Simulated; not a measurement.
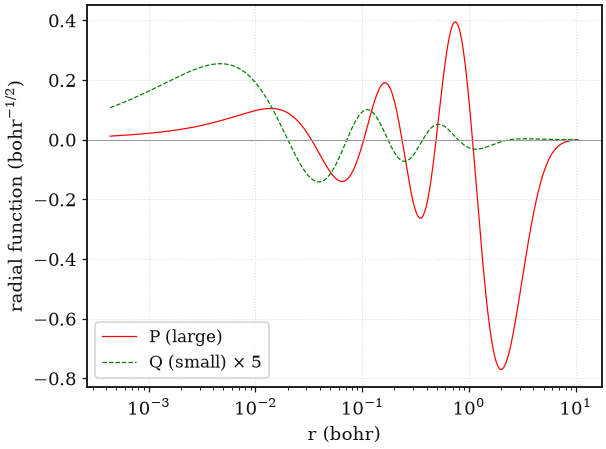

System: atomic moscovium (Mc), configuration [Rn] 5f14 6d8 7s2 7p5 (open shells shared over both j by 2j + 1). Method: Dirac Kohn-Sham, PBEsol, spin-unpolarised, spherical densities, finite nucleus; computed with the in-house radial solver.

The plot shows the large and small radial components of the 7p1/2 spinor.

Question: Read the plot.

Answer: The spinor has κ = 1: the large component has l = 1 and 5 radial nodes (r = 0.0334, 0.103, 0.236, 0.492 and 1.08 bohr), the small one has l = 0. The small component carries 0.013 % of the norm; ⟨r⟩ = 2.32 bohr and the eigenvalue is −11.6 eV.

The run behind this took 0.21 s of wall time on one thread (processor not recorded).
